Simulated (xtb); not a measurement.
# KLi (Lithium Potassium) at GFN2-xTB

Aim: the energy change on altering one bond length of KLi (Lithium Potassium) at GFN2-xTB, from 2 runs. 

The calculation is run with xtb 6.7.1.

6 further runs of the same task are left out: 6 set aside as unsound or not needed.

**1. The structure to begin with**

KLi has 2 atoms, charge 0, and is taken as a singlet. SMILES: `[Li][K]`. The bond length is the measured one.

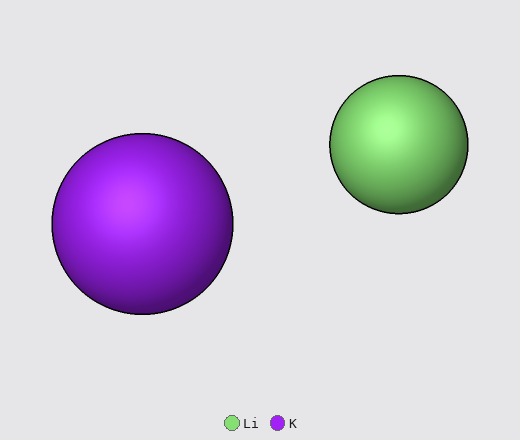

The structure, seen from a chosen angle (lithium green, potassium purple).

**2. Energy and gradient at GFN2-xTB**

Input file input.xyz:

```xyz
2

Li     0.00000     0.00000     0.00000
K      0.00000     0.00000     3.27000
```

The run is started by

```sh
xtb input.xyz --grad --json --gfn2 | tee run.log
```

The program printed:

```text
* xtb version 6.7.1
[...]
          :  # basis functions                   8          :
[...]
          :  # electrons                         2          :
[...]
          :  Hamiltonian                  GFN2-xTB          :
[...]
          :  net charge                          0          :
          :  unpaired electrons                  0          :
[...]
   *** convergence criteria satisfied after 10 iterations ***
[...]
         ::                     SUMMARY                     ::
         :::::::::::::::::::::::::::::::::::::::::::::::::::::
         :: total energy              -0.432234450030 Eh    ::
         :: gradient norm              0.015599159149 Eh/a0 ::
         :: HOMO-LUMO gap              2.699858050471 eV    ::
         ::.................................................::
         :: SCC energy                -0.433628599581 Eh    ::
         :: -> isotropic ES            0.001529938864 Eh    ::
         :: -> anisotropic ES          0.005515212407 Eh    ::
         :: -> anisotropic XC         -0.017886445860 Eh    ::
         :: -> dispersion             -0.000240158847 Eh    ::
         :: repulsion energy           0.001394149551 Eh    ::
         :: add. restraining           0.000000000000 Eh    ::
         :: total charge               0.000000000000 e     ::
         :::::::::::::::::::::::::::::::::::::::::::::::::::::
[...]
         1        2.0000           -0.2055182              -5.5924 (HOMO)
         2                         -0.1063003              -2.8926 (LUMO)
[...]
     #   Z          covCN         q      C6AA      α(0)
     1   3 Li       0.924    -0.101    54.041    22.550
     2  19 K        0.924     0.101   173.714    42.748
[...]
     #   Z sym  total        # sym  WBO       # sym  WBO       # sym  WBO
 ---------------------------------------------------------------------------
     1   3 Li   0.990 --     2 K    0.990
     2  19 K    0.990 --     1 Li   0.990
 ---------------------------------------------------------------------------
[...]
molecular dipole:
                 x           y           z       tot (Debye)
 q only:        0.000       0.000       0.624
   full:        0.000      -0.000      -0.586       1.489
molecular quadrupole (traceless):
[...]
          | TOTAL ENERGY               -0.432234450030 Eh   |
          | GRADIENT NORM               0.015599159149 Eh/α |
          | HOMO-LUMO GAP               2.699858050471 eV   |
           -------------------------------------------------
[...]
```

Standard error:

```text
normal termination of xtb
```

Run time: 0.03 s. Hardware: 1 thread of Intel Xeon 6975P-C (Granite Rapids), shared host.

**3. The distorted shape, same level**

Input file xcontrol:

```
$chrg 0
$spin 0
$end
```

Input file coord:

```
$coord angs
     0.0000000     0.0000000    -0.9810000  Li
     0.0000000     0.0000000     3.2700000  K
$end
```

The run is started by

```sh
xtb coord --grad --json --input xcontrol > coord.out 2> xtb.err
```

The program printed:

```text
* xtb version 6.7.1
[...]
          :  # basis functions                   8          :
[...]
          :  # electrons                         2          :
[...]
          :  Hamiltonian                  GFN2-xTB          :
[...]
          :  net charge                          0          :
          :  unpaired electrons                  0          :
[...]
   *** convergence criteria satisfied after 16 iterations ***
[...]
         ::                     SUMMARY                     ::
         :::::::::::::::::::::::::::::::::::::::::::::::::::::
         :: total energy              -0.411139765977 Eh    ::
         :: gradient norm              0.018294259586 Eh/a0 ::
         :: HOMO-LUMO gap              1.613479359128 eV    ::
         ::.................................................::
         :: SCC energy                -0.411170685038 Eh    ::
         :: -> isotropic ES            0.002189968138 Eh    ::
         :: -> anisotropic ES          0.003482923040 Eh    ::
         :: -> anisotropic XC         -0.012518550627 Eh    ::
         :: -> dispersion             -0.005613401212 Eh    ::
         :: repulsion energy           0.000030919060 Eh    ::
         :: add. restraining           0.000000000000 Eh    ::
         :: total charge              -0.000000000000 e     ::
         :::::::::::::::::::::::::::::::::::::::::::::::::::::
[...]
         1        2.0000           -0.1907316              -5.1901 (HOMO)
         2                         -0.1314374              -3.5766 (LUMO)
[...]
     #   Z          covCN         q      C6AA      α(0)
     1   3 Li       0.198    -0.110  1242.135   148.311
     2  19 K        0.198     0.110  4994.090   342.823
[...]
     #   Z sym  total        # sym  WBO       # sym  WBO       # sym  WBO
 ---------------------------------------------------------------------------
     1   3 Li   0.988 --     2 K    0.988
     2  19 K    0.988 --     1 Li   0.988
 ---------------------------------------------------------------------------
[...]
molecular dipole:
                 x           y           z       tot (Debye)
 q only:        0.000       0.000       0.884
   full:       -0.000      -0.000      -0.685       1.741
molecular quadrupole (traceless):
[...]
          | TOTAL ENERGY               -0.411139765977 Eh   |
          | GRADIENT NORM               0.018294259586 Eh/α |
          | HOMO-LUMO GAP               1.613479359128 eV   |
           -------------------------------------------------
[...]
```

Standard error:

```text
normal termination of xtb
```

Wall time 0.03 s (1 thread of Intel Xeon 6975P-C (Granite Rapids), shared host).

**4. Results**

Level: GFN2-xTB.

| quantity | value |
| --- | --- |
| first shape: total energy | -0.43223 Eh |
| first shape: dipole moment | 1.49 D |
| first shape: HOMO energy | -5.59 eV |
| first shape: LUMO energy | -2.89 eV |
| first shape: HOMO–LUMO gap | 2.70 eV |
| first shape: dispersion energy | -0.63 kJ/mol |
| first shape: largest force on an atom | 0.567 eV/Å |
| first shape: mean polarisability (D4 model) | 65.3 bohr³ |
| distorted shape: total energy | -0.41114 Eh |
| distorted shape: dipole moment | 1.74 D |
| distorted shape: HOMO energy | -5.19 eV |
| distorted shape: LUMO energy | -3.58 eV |
| distorted shape: HOMO–LUMO gap | 1.61 eV |
| distorted shape: dispersion energy | -14.74 kJ/mol |
| distorted shape: largest force on an atom | 0.665 eV/Å |
| distorted shape: mean polarisability (D4 model) | 491.1 bohr³ |
| energy change with the Li1–K2 bond stretched from 3.270 to 4.251 Å | 0.574 eV |

What this shows: With the Li1–K2 bond stretched from 3.270 to 4.251 Å the energy rises by 0.57 eV (55.4 kJ/mol). The first shape isn't relaxed at this level, so the change isn't measured from a minimum. The largest force (first shape) is 0.57 eV/Å: the shape isn't a stationary point for this species at this level.
